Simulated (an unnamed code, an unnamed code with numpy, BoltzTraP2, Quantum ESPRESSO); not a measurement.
# CsH (invented, NiAs type): band edges in two programs, part 4 of 4

How far can the band-edge numbers of CsH (invented, NiAs type) be trusted? Compute them twice, with different programs.

Quantum ESPRESSO 7.5 and the unnamed code; DFT PBEsol, scalar-relativistic, plane waves, PseudoDojo norm-conserving pseudopotentials.

So far. Step 5 (Transport from the interpolated bands, Quantum ESPRESSO): The thermal density-of-states mass of electrons, 1.1 mₑ, agrees with 1.0 mₑ from the curvature and the valley count. Step 6 (Deformation potentials, Quantum ESPRESSO): One per cent more volume, by uniform scaling, moves the gap of 2.00 eV by +20 meV.

## 8. Modes, infrared intensities and the static constant, Quantum ESPRESSO

The dynamical matrix is diagonalised with the sum rule, and the modes' dipoles give the ionic part of the static constant.

dynmat.in reads:

```
&input
   fildyn = 'g.dyn'
   asr = 'simple'
   fileig = 'dynmat.eig'
   lperm = .true.
/
```

Started as:

```console
> dynmat.x -in dynmat.in > dynmat.out
```

Numbers of over 12 decimals in the logs are rounded to 6 here.

What it wrote:

```text
[banner, memory and clock lines left out]
Program DYNMAT v.7.5

     Reading Dynamical Matrix from file g.dyn
     ...Force constants read
     ...epsilon and Z* read
     A direction for q was not specified:TO-LO splitting will be absent

     Polarizability (A^3 units)
     multiply by 0.564089 for Clausius-Mossotti correction
        22.104047   -0.000000   -0.000000
        -0.000000   22.104047   -0.000000
         0.000000    0.000000   23.205145

     IR activities are in (D/A)^2/amu units

# mode   [cm-1]    [THz]      IR
    1      0.00    0.0000    0.0000
    2      0.00    0.0000    0.0000
    3      0.00    0.0000    0.0000
    4     27.81    0.8336    0.0000
    5     27.81    0.8336    0.0000
    6     81.26    2.4362    0.0000
    7    378.85   11.3578   57.3315
    8    378.85   11.3578   57.3315
    9    423.57   12.6982   62.1354
   10    475.32   14.2498    0.0000
   11    475.32   14.2498    0.0000
   12    716.44   21.4784    0.0000

Electronic dielectric permittivity tensor (relative, adimensional)
         3.280439   -0.000000   -0.000000
        -0.000000    3.280439   -0.000000
         0.000000    0.000000    3.394038

 ... with zone-center polar mode contributions
        10.274637   -0.000000   -0.000000
        -0.000000   10.274637    0.000000
        -0.000000    0.000000    9.458399

2 [cm-1]
 ( -0.000797   0.000000     0.005303   0.000000     0.000000   0.000000   )
 ( -0.000797   0.000000     0.005303   0.000000     0.000000   0.000000   )
 (  0.105108   0.000000    -0.699231   0.000000    -0.000000   0.000000   )
 (  0.105108   0.000000    -0.699231   0.000000    -0.000000   0.000000   )
     freq (    8) =      11.357785 [THz] =     378.854922 [cm-1]
 (  0.005303   0.000000     0.000797   0.000000     0.000000   0.000000   )
 (  0.005303   0.000000     0.000797   0.000000     0.000000   0.000000   )
 ( -0.699231   0.000000    -0.105108   0.000000    -0.000000   0.000000   )
 ( -0.699231   0.000000    -0.105108   0.000000    -0.000000   0.000000   )
     freq (    9) =      12.698221 [THz] =     423.567067 [cm-1]
 ( -0.000000   0.000000     0.000000  -0.000000    -0.005363   0.000000   )
 ( -0.000000   0.000000     0.000000  -0.000000    -0.005363   0.000000   )
 (  0.000000   0.000000    -0.000000   0.000000     0.707086  -0.000000   )
 (  0.000000  -0.000000    -0.000000   0.000000     0.707086   0.000000   )
     freq (   10) =      14.249784 [THz] =     475.321640 [cm-1]
 (  0.000000   0.000000     0.000000   0.000000     0.000000   0.000000   )
 (  0.000000   0.000000    -0.000000   0.000000    -0.000000   0.000000   )
 ( -0.704031   0.000000    -0.065878   0.000000     0.000000   0.000000   )
 (  0.704031   0.000000     0.065878   0.000000     0.000000   0.000000   )
     freq (   11) =      14.249784 [THz] =     475.321640 [cm-1]
 ( -0.000000   0.000000     0.000000   0.000000     0.000000   0.000000   )
 ( -0.000000   0.000000     0.000000   0.000000     0.000000   0.000000   )
 (  0.065878   0.000000    -0.704031   0.000000    -0.000000   0.000000   )
 ( -0.065878   0.000000     0.704031   0.000000    -0.000000   0.000000   )
     freq (   12) =      21.478423 [THz] =     716.443069 [cm-1]
 (  0.000000   0.000000    -0.000000   0.000000     0.000000   0.000000   )
 (  0.000000   0.000000    -0.000000   0.000000     0.000000   0.000000   )
 (  0.000000   0.000000    -0.000000   0.000000    -0.707107   0.000000   )
 ( -0.000000   0.000000     0.000000   0.000000     0.707107   0.000000   )
 **************************************************************************
```

Unit eigenvectors of the mass-weighted matrix after the sum rule; no LO-TO term. The modes at Γ (shares of kinetic energy by element, %):

```tsv
mode	frequency (cm⁻¹)	symmetry	Cs %	H %
1	0.0	E_1u I	99	1
2	0.0	E_1u I	99	1
3	0.0	A_2u I	99	1
4	27.8	E_2u	100	0
5	27.8	E_2u	100	0
6	81.3	B_2u	100	0
7	378.8	E_1u I	1	99
8	378.8	E_1u I	1	99
9	423.6	A_2u I	1	99
10	475.3	E_2g R	0	100
11	475.3	E_2g R	0	100
12	716.4	B_1g	0	100
```

Each mode apart, no LO-TO term. Infrared lines, with heights relative to the strongest:

```tsv
position (cm⁻¹)	lines merged	label	IR intensity, relative
28	2	E_2u	0.0
81	1	B_2u	0.0
379	2	E_1u I	100
424	1	A_2u I	54
475	2	E_2g R	0.0
716	1	B_1g	0.0
```

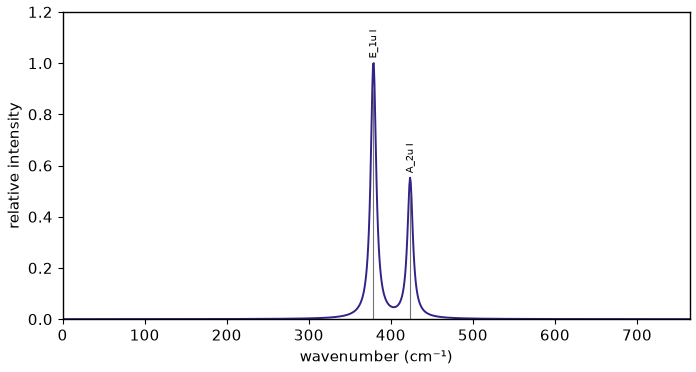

The infrared spectrum, broadened with Lorentzians of width 8 cm⁻¹; bars mark the lines.

ε₀ (ions relaxed, fixed cell):

```
10.27  0.00  0.00
 0.00 10.27  0.00
 0.00  0.00  9.46
```

## 9. Bands over the whole zone, the unnamed code

This step: DFT PBEsol, scalar-relativistic, plane waves, PseudoDojo norm-conserving pseudopotentials (unnamed code).

input.yaml reads:

```yaml
crystal:
  lattice:
    - [4.2798585404, 0.0, 0.0]
    - [-2.1399292702, 3.7064662206, 0.0]
    - [0.0, 0.0, 7.67845173]
  atoms:
    - { symbol: Cs, position: [0.0, 0.0, 0.0] }
    - { symbol: Cs, position: [0.0, 0.0, 0.5] }
    - { symbol: H, position: [0.3333333333, 0.6666666667, 0.25] }
    - { symbol: H, position: [0.6666666667, 0.3333333333, 0.75] }
kpoints:
  mp_grid: { grid: [6, 6, 4] }
  band_path:
    path:
      - [[0.0, 0.0, 0.0], [0.5, 0.0, 0.0], [0.33333333, 0.33333333, 0.0], [0.0, 0.0, 0.0], [0.0, 0.0, 0.5], [0.5, 0.0, 0.5], [0.33333333, 0.33333333, 0.5], [0.0, 0.0, 0.5]]
      - [[0.5, 0.0, 0.5], [0.5, 0.0, 0.0]]
      - [[0.33333333, 0.33333333, 0.5], [0.33333333, 0.33333333, 0.0]]
    npoints: 8
hamiltonian:
  xc: pbesol
  pseudopotentials: { kind: nc, accuracy: standard }
scf:
  occupations: { method: gaussian, width: 0.01 }
  n_extra_bands: 10
output:
  eigenvalues: true
  boltztrap: { nscf_kmesh: [18, 18, 8] }
basis:
  ecutwfc: 979.61
checkpoint:
  read: start.run
  write: ck
  compress: false
  write_wavefunctions: false
  write_every: 100000
```

Started as:

```console
> dft run input.yaml --threads 4 --pin off --max-ram 9216MiB --backend cpu --events-out ev --progress --plain --runs-dir out
```

What it wrote:

```text
Warning: checkpoint.read: basis.xc_grid differs: saved 2, current 1 (points along each axis for each point of the dense box; where the key is left out runs that use forces, runs that use the stress, dielectric runs by a finite field, finite-displacement phonons, runs of phonons.displacement_patterns under a GGA or a meta-GGA, phonons by method: dfpt, dielectric runs by the response, runs on support functions, runs on [...]
[...]
--- Band table (eV; the first three rows and the last of 21) ---
  k-point 0: bands = [... 6 lower, -4.0805, -3.9566, 1.8626, 3.6111, 6.1884, 7.1741, 8.6139, 8.6139, ... 6 higher]
  k-point 1: bands = [... 6 lower, -4.1037, -4.1037, 2.1097, 3.2931, 6.5725, 7.3624, 8.7232, 8.7232, ... 6 higher]
  k-point 2: bands = [... 6 lower, -4.1590, -4.1590, 2.6762, 2.6762, 7.2409, 7.2409, 9.0230, 9.0230, ... 6 higher]
  k-point 20: bands = [... 6 lower, -4.5353, -4.5353, 3.1296, 3.1296, 7.0695, 7.0695, 8.9760, 8.9760, ... 6 higher]
[key lines of the parts left out:]
SCF converged after 3 iterations
Free energy (F): -1303.812724 eV
Fermi energy:    4.752347 eV
```

The job ended after 15 s (4 threads; peak memory 1 GiB; 60 s of CPU time).

Numbers from this step:

| Item | Value |
| --- | --- |
| free energy | -1303.8127 eV |
| energy per atom | -325.9532 eV |
| direct gap on the ground-state mesh | 2.000 eV |

The electronic bands at the labelled points (eV, zero at the Fermi level of the run; v1 is the highest filled band, c1 the lowest empty one):

```tsv
point	v2	v1	c1	c2	c3	c4
Γ	-2.89	-1.14	1.44	2.42	3.86	3.86
M	-2.35	-1.00	1.00	2.41	2.84	3.86
K	-1.69	-1.69	2.21	2.21	2.62	4.23
Γ	-2.89	-1.14	1.44	2.42	3.86	3.86
A	-2.08	-2.08	2.49	2.49	4.27	4.27
L	-1.73	-1.73	1.76	1.76	4.28	4.28
H	-1.62	-1.62	2.32	2.32	4.22	4.22
A	-2.08	-2.08	2.49	2.49	4.27	4.27
jump to L	-1.73	-1.73	1.76	1.76	4.28	4.28
M	-2.35	-1.00	1.00	2.41	2.84	3.86
jump to H	-1.62	-1.62	2.32	2.32	4.22	4.22
K	-1.69	-1.69	2.21	2.21	2.62	4.23
```

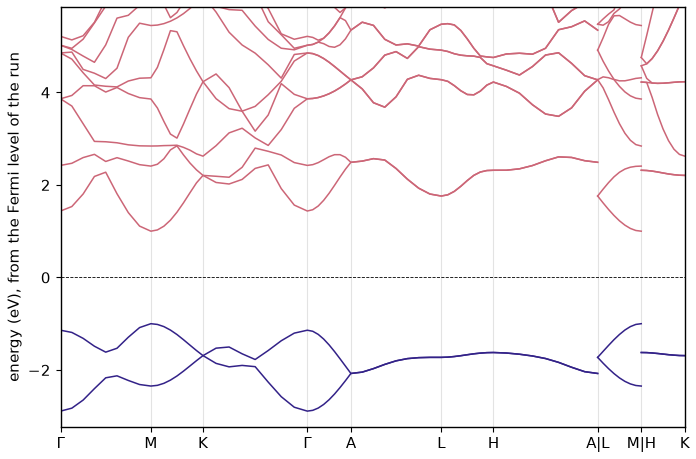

Electronic bands along the path; lines of filled and empty bands in two colours.

On this path the gap is direct, 2.00 eV, with the valence top at M and the conduction bottom at M.

## 10. Effective masses, the unnamed code

input.yaml, the sections that differ from step 9:

```yaml
kpoints:
  mp_grid: { grid: [6, 6, 4] }
output:
  eigenvalues: true
  eigenstates:
    kpoints:
      - [0.0, -0.5, 0.0]
      - [0.005449285, -0.502724643, 0.0]
      - [0.0, -0.495280781, 0.0]
      - [0.0, -0.5, 0.009776508]
      - [0.003853226, -0.498589621, 0.0]
      - [0.003853226, -0.505263605, 0.0]
      - [0.003853226, -0.501926613, 0.006913035]
      - [0.003853226, -0.501926613, -0.006913035]
      [... 204 more points cut here ...]
# crystal, hamiltonian, scf, basis, checkpoint: as in step 9
```

What it wrote:

```text
[...]
Crystal: 4 atoms, lattice volume = 121.804 Å³
Basis set: ecut = 979.61 eV, 8463 PW (Γ)
Bands: 20, of which v1, the nominal top of the filled ones, is band 10 counted from 1 (9 counted from 0)
Symmetry: 24 space group operations
[...]
k-points: 21 of 144
[...]
--- Band table (eV; the first three rows and the last of 21) ---
  k-point 0: bands = [... 6 lower, -4.0805, -3.9566, 1.8626, 3.6111, 6.1884, 7.1741, 8.6139, 8.6139, ... 6 higher]
  k-point 1: bands = [... 6 lower, -4.1037, -4.1037, 2.1097, 3.2931, 6.5725, 7.3624, 8.7232, 8.7232, ... 6 higher]
  k-point 2: bands = [... 6 lower, -4.1590, -4.1590, 2.6762, 2.6762, 7.2409, 7.2409, 9.0230, 9.0230, ... 6 higher]
  k-point 20: bands = [... 6 lower, -4.5353, -4.5353, 3.1296, 3.1296, 7.0695, 7.0695, 8.9760, 8.9760, ... 6 higher]
[key lines of the parts left out:]
SCF converged after 3 iterations
Free energy (F): -1303.812724 eV
Fermi energy:    4.752347 eV
```

Wall time 19 s (4 threads); peak memory 1.2 GiB.

Principal masses from central differences at 0.008 and 0.03 1/Å; none where several bands meet, where no mass tensor could be fitted or where the gap at the point is too small for a parabola. Band extrema:

```tsv
band	point	k1	k2	k3	valleys in the zone	degeneracy	E - E_VBM (eV)	direct gap there (eV)	m1 (m_e)	m2 (m_e)	m3 (m_e)	DOS mass of one valley (m_e)	conductivity mass (m_e)	non-parabolicity (1/eV)
conduction	M	0	-0.5	0	3	1	2	2	0.374	0.517	0.662	0.504	0.49	-
conduction	Γ	0	0	0	1	1	2.436	2.577	0.354	0.437	0.437	0.407	0.405	-
valence	M	0	-0.5	0	3	1	0	2	0.482	0.62	0.886	0.642	0.623	-
valence	Γ	0	0	0	1	1	-0.1414	2.577	0.427	0.879	0.879	0.691	0.65	-
```

Cartesian directions of the cell. Directional masses, by row:

```tsv
band	point	branch from the edge	offset from the edge (eV)	m along 100 (m_e)	m along 010 (m_e)	m along 001 (m_e)	m along 110 (m_e)	m along 101 (m_e)	m along 011 (m_e)	m along 111 (m_e)
conduction	M	1	0	0.517	0.374	0.662	0.434	0.58	0.478	0.49
conduction	Γ	1	0	0.437	0.436	0.354	0.437	0.391	0.391	0.405
valence	M	1	0	0.88	0.481	0.62	0.626	0.729	0.541	0.625
valence	Γ	1	0	0.879	0.878	0.427	0.879	0.574	0.574	0.651
```

The refined gap is 2.000 eV, within a few meV of the value on the ground-state mesh. Spin–orbit coupling is left out, and with these heavy atoms it can move the edges and change the masses.

## 11. Transport from the interpolated bands, the unnamed code

This step: DFT PBEsol, scalar-relativistic, plane waves, PseudoDojo norm-conserving pseudopotentials (unnamed code with numpy post-processing).

Mean of the diagonal. The Seebeck coefficient by n-type doping:

```tsv
n-type doping (cm^-3)	300 K (μV/K)	600 K (μV/K)	900 K (μV/K)
1.0e17	-701	-790	-845
1.0e18	-503	-592	-647
3.0e18	-409	-497	-552
1.0e19	-307	-394	-449
3.0e19	-218	-302	-355
1.0e20	-129	-204	-256
3.0e20	-68.6	-126	-172
1.0e21	-34.9	-69.4	-101
```

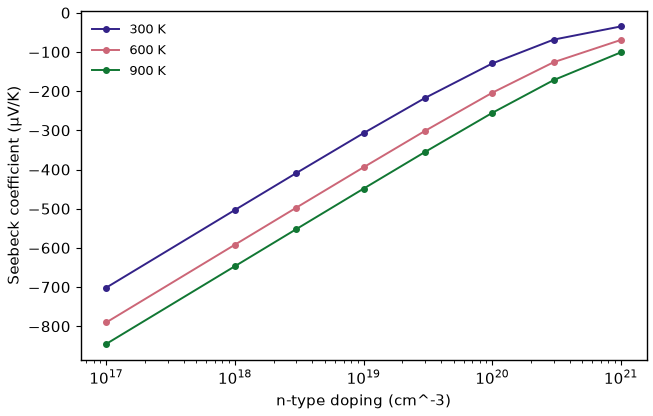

Seebeck coefficient, plotted against n-type doping.

Mean of the diagonal. Table of Seebeck coefficient by p-type doping:

```tsv
p-type doping (cm^-3)	300 K (μV/K)	600 K (μV/K)	900 K (μV/K)
1.0e17	736	833	895
1.0e18	537	635	697
3.0e18	443	540	602
1.0e19	341	437	499
3.0e19	250	344	405
1.0e20	158	246	305
3.0e20	92.2	165	218
1.0e21	50.4	97.8	136
```

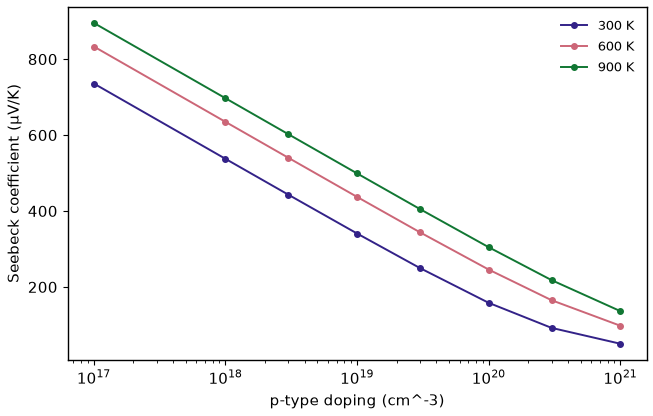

Seebeck coefficient, plotted against p-type doping.

Settings: bands on 18×18×8 points, 1205 star functions (5 a point), sums on 105×105×50; no shift of the gap.

The thermal density-of-states mass of electrons, 1.1 mₑ, agrees with 1.0 mₑ from the curvature and the valley count.

## 12. Deformation potentials, the unnamed code

This step gave:

```yaml
conduction_volume_potential: 1.728 eV, from the deepest semicore band
valence_volume_potential: -0.259 eV, from the deepest semicore band
longitudinal_constants: 17.8, 17.8, 33.3 GPa, along x, y and z of the run's Cartesian frame, ions relaxed
effective_acoustic_potentials: 1.75, 0.32 eV, electrons and holes, as the scattering model takes them: the volume part, with a shear part where a uniaxial potential or b and d were obtained; below cubic symmetry the r.m.s. over the strain directions that were run, each counted once
volume_deformation_potential_of_the_gap: 1.987 eV, dE_gap/dlnV
pressure_coefficient_of_the_gap: -195.8 meV/GPa
```

Central differences at +-0.005; hydro per unit volume strain; mean over a degenerate set; potential at the nuclei: smooth potential under a Gaussian of 0.2 Å, mean over atoms; neither reference gives absolute potentials. Deformation, by row:

```tsv
strain	band	point	kx (Å⁻¹)	ky (Å⁻¹)	kz (Å⁻¹)	dE/d(strain), from the electrostatic potential at the nuclei (eV)	the same from the deepest semicore band (eV)	lowest branch less the mean (eV)	highest branch less the mean (eV)
hydro	conduction	M	-0.734	0.424	0	1.825	1.728	-	-
hydro	conduction	Γ	0	0	0	-0.228	-0.325	-	-
hydro	valence	M	-0.734	0.424	0	-0.161	-0.259	-	-
xx	conduction	M	-0.734	0.424	0	1.725	1.738	-	-
xx	conduction	M	0	-0.848	0	1.497	1.509	-	-
xx	conduction	Γ	0	0	0	1.082	1.095	-	-
xx	valence	M	-0.734	0.424	0	-0.525	-0.513	-	-
xx	valence	M	0	-0.848	0	0.121	0.133	-	-
zz	conduction	M	-0.734	0.424	0	2.139	1.836	-	-
zz	conduction	Γ	0	0	0	-2.862	-3.165	-	-
zz	valence	M	-0.734	0.424	0	0.131	-0.171	-	-
```

One per cent more volume, by uniform scaling, moves the gap of 2.00 eV by +20 meV.

## 13. Zone-centre phonons and dielectric response, the unnamed code

The force constants come from the linear response of the density to a displacement.

This step: DFT PBEsol, scalar-relativistic, plane waves, PseudoDojo norm-conserving pseudopotentials (unnamed code).

input.yaml, the sections that differ from step 10:

```yaml
scf:
  occupations: { method: fixed }
output:
  eigenvalues: true
phonons:
  method: dfpt
  dielectric: true
  rigid_motions: translations
# crystal, kpoints, hamiltonian, basis: as in step 10
# checkpoint: removed
```

What it wrote:

```text
[...]
Crystal: 4 atoms, lattice volume = 121.804 Å³
Basis set: ecut = 979.61 eV, 8463 PW (Γ), exchange–correlation on 90×90×160 points (8 copies of the dense FFT grid, shifted against one another)
Bands: 14, of which v1, the nominal top of the filled ones, is band 10 counted from 1 (9 counted from 0)
Symmetry: 24 space group operations
k-points: 47 of 144 (irreducible under 2 space group operations, time reversal used)
[...]
optical modes at Γ + LO–TO along q̂ = [1.0000, 0.0000, 0.0000]:
      ω (cm⁻¹)  modes    IR ((D/Å)²/amu)
[...]
optical modes at Γ + LO–TO along q̂ = [0.0000, 1.0000, 0.0000]:
      ω (cm⁻¹)  modes    IR ((D/Å)²/amu)
[...]
optical modes at Γ + LO–TO along q̂ = [0.0000, 0.0000, 1.0000]:
      ω (cm⁻¹)  modes    IR ((D/Å)²/amu)
[...]
377.64      2           114.0814
        474.46      2             0.0000
        706.95      1            62.0906
        716.44      1             0.0000
[key lines of the parts left out:]
SCF converged after 10 iterations
Free energy (F): -1303.812724 eV
Fermi energy:    3.752471 eV
```

Run time: 54 s. Hardware: 4 threads; peak memory 1.8 GiB; 3.5 min of CPU time.

Numbers from this step:

| Item | Value |
| --- | --- |
| VBM k | 0, -0.5, 0 |
| CBM k | -0.5, 0, 0 |
| point group | 6/mmm |

ε∞:

```
3.27 0.00 0.00
0.00 3.27 0.00
0.00 0.00 3.39
```

ε₀ (ions relaxed, fixed cell):

```
10.27  0.00  0.00
 0.00 10.27  0.00
 0.00  0.00  9.45
```

Born charge (rows field, columns displacement) (e), principal values of the symmetric part by kind of site:

```tsv
atom	atoms with these values	low	middle	high	mean
Cs1	2	1.11	1.11	1.16	1.13
H3	2	-1.16	-1.11	-1.11	-1.13
```

In full for Cs1:

```
1.11 0.00 0.00
0.00 1.11 0.00
0.00 0.00 1.16
```

The ions raise the dielectric constant from 3.31 to 10.00, as means over the axes. At Γ itself the modes leave out the LO-TO term; with it the longitudinal polar modes lie above their transverse partners.

## 14. Results

* gap: 2.00 (Quantum ESPRESSO), 2.00 (unnamed code) eV
* electron conductivity mass: 0.492 (Quantum ESPRESSO), 0.49 (unnamed code) mₑ
* Seebeck, n-type 1e19 cm⁻³, 300 K: -307 (Quantum ESPRESSO), -307 (unnamed code) µV/K
* Seebeck, p-type 1e19 cm⁻³, 300 K: 341 (Quantum ESPRESSO), 341 (unnamed code) µV/K
* volume deformation potential of the gap: 1.98 (Quantum ESPRESSO), 1.99 (unnamed code) eV
* pressure coefficient of the gap: -195 (Quantum ESPRESSO), -196 (unnamed code) meV/GPa
* bulk modulus: 10.1 (Quantum ESPRESSO), 10.1 (unnamed code) GPa
* ε∞: 3.32 (Quantum ESPRESSO), 3.31 (unnamed code)
* static dielectric constant: 10.0 (Quantum ESPRESSO), 10.00 (unnamed code)

In words: The gaps differ by 0 meV. Among the quantities of the table that exceed 0.2 in their units, and the masses, the largest relative difference is in the pressure coefficient of the gap (0.5 %), and the median over these 9 is 0.0 %. Both programs use PseudoDojo norm-conserving potentials at the same cutoff, so what differs comes mostly from numerical settings: meshes, grids and thresholds, strain sizes, and the steps for the masses, which are longer in Quantum ESPRESSO away from Γ. Potentials of a single edge depend on each program's reference level, so only differences of edges are ranked here. The runs shown took CPU time: 5.7 min in the unnamed code, on shared hosts. The structure was relaxed in Quantum ESPRESSO beforehand. The strained runs behind the potentials are not shown. Semilocal functionals usually give gaps that are too small, and light masses that are too light along with them. Spin–orbit coupling is left out, which can shift and split bands of the heavier elements. The structure was built on a prototype and is not known to exist; its stability against other structures was not tested.

[Launcher and loader lines and one remark on files are left out of these logs.]

[Logs are printed without paths, hosts, clocks, repeated set-up lines and the standing remarks that a program may print on its own settings, such as how far it seeks lower states.]

[Hosts, paths, dates, database ids (printed as entryN), source tags and the programs' standing remarks are cut or masked in the printed files.]
